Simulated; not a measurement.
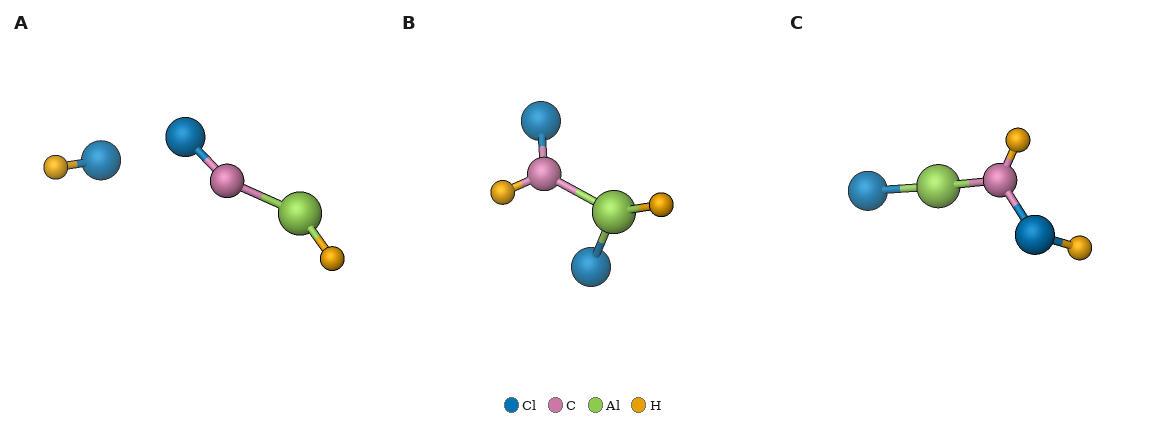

3 stationary structures of one formula. The species has charge +1 and is a spin singlet. Geometries: PBE-D4/def2-SVP. Electronic energies: PBE-D4/def2-SVP, without zero-point energy. No frequency run is at hand to confirm each as a minimum.

> Which is lowest in energy, and by how much?

B is lowest (C1); C lies 112.7 kJ/mol above it (C1), A lies 359.9 kJ/mol above it (C1).

Cost: 3 timed runs behind this (inputs of 6 atoms) took 15 to 51 s of wall time each, on 2 threads of Arm Neoverse V1. The hosts were shared, so the times are rough. The program was a development build.
